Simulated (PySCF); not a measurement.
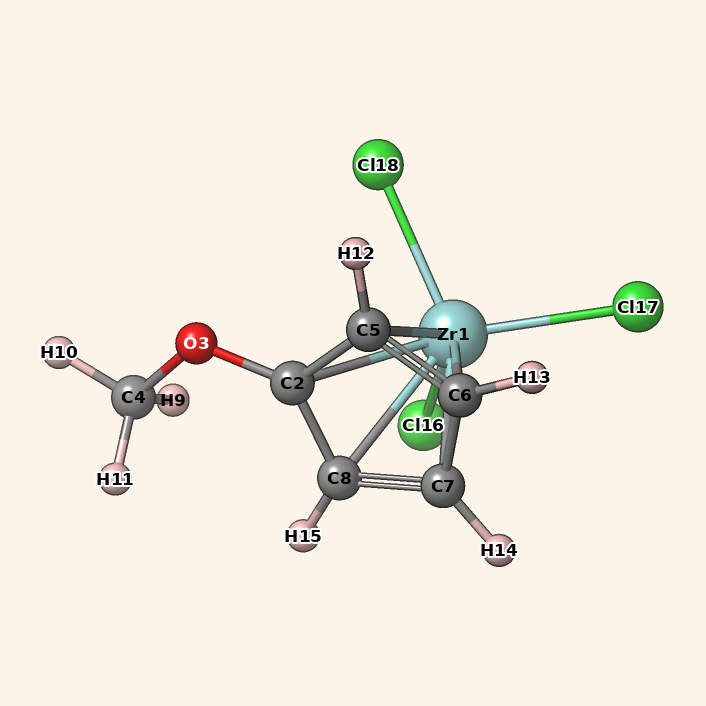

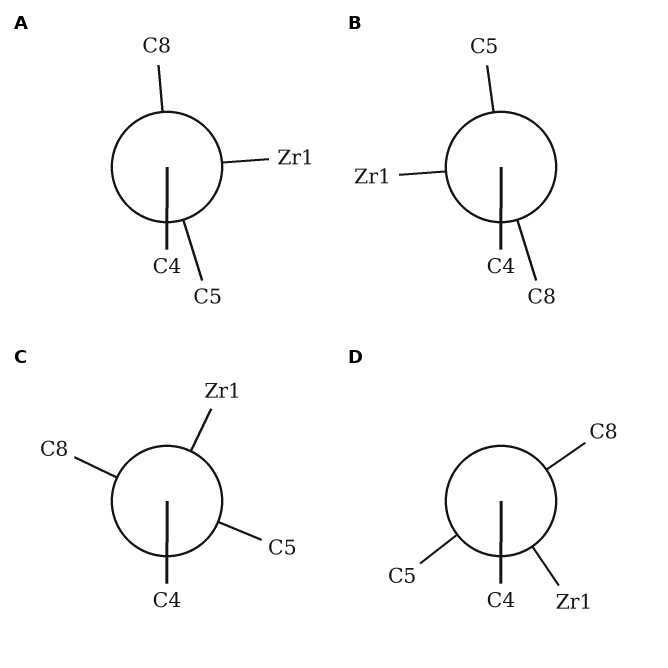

Depth is shown by fading: the farther an atom, the more it takes the colour of the background. Bonds that would overlap in a projection are set slightly apart. Charge 0, singlet. Computed geometry: PBE0-D3(BJ)/def2-SVP optimisation. No frequency run is at hand to confirm it as a minimum.

Which Newman projection shows the view along O3–C2, with O3 in front?

Answer. B. The torsion angle C4–O3–C2–Zr1 is 86°, about perpendicular.

Run time: the PBE0-D3(BJ)/def2-SVP geometry optimisation behind this took 19 min (wall time) on one thread of Intel Xeon at 2.5 GHz. Shared host.
